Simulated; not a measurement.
# Band structure of WGe₂As₄ monolayer

WGe₂As₄ monolayer; a = 3.637 Å in the plane. The plot shows bands taken from a PBE calculation by the program (a plane-wave cutoff of 420 eV and 12 × 12 × 1 k-points). Zero is the top of the valence band.

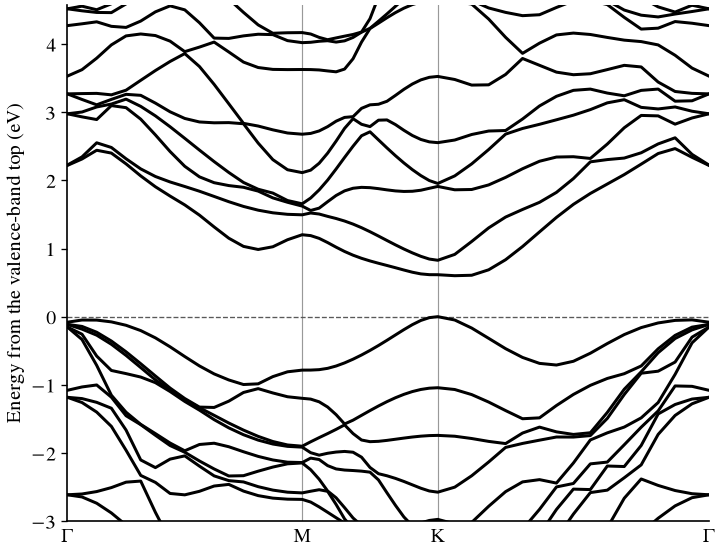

## Read from the plot

1. Where on the path is the highest filled state?
2. Where is the bottom of the conduction band?
3. Is the gap on this path direct, and how large is it?

## Answers

1. At K.
2. Between K and Γ (about 6 % of the way from K).
3. Indirect, 0.60 eV; the smallest vertical gap is 0.62 eV.

Spin–orbit coupling is left out.

The run (SCF, bands and DOS, PBE-D3(BJ), Ge2As4W, 7 atoms, k-mesh 12×12×1, cutoff 420 eV) took 29 s on 4 threads of Arm Neoverse V2, shared host.
